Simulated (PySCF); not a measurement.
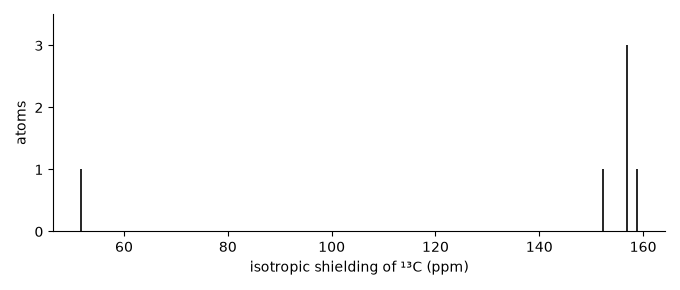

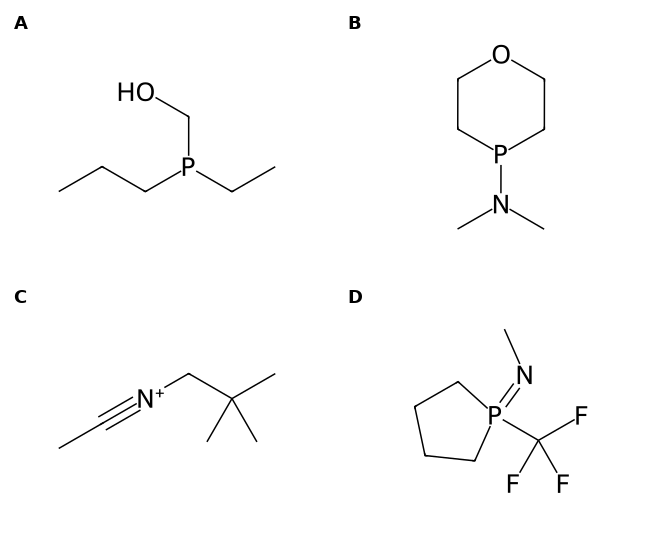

The sticks are computed shieldings of one of the molecules, for one fixed geometry (GFN2-xTB) with near-equal lines merged to their mean. Low shielding means a high chemical shift. Method: GIAO PBE0/pcSseg-1 NMR shielding, non-relativistic, gas phase (PySCF 2.14.0).

Which molecule gives this pattern?

Answer. D, `CN=P1(C(F)(F)F)CCCC1`. Its 6 C atoms give lines at 51.7, 152.4, 156.8 (3 atoms), 158.9 ppm.

The geometry is semi-empirical. Around P such bond lengths and angles can be off by a tenth of an ångström or more and by several degrees, and values that hang on the shape move with them.

Run times: 4 timed runs behind this (PBE0/pcSseg-1 NMR shielding; inputs of 22 to 23 atoms) took 71 s to 2.2 min of wall time each, on one thread (processor not recorded).
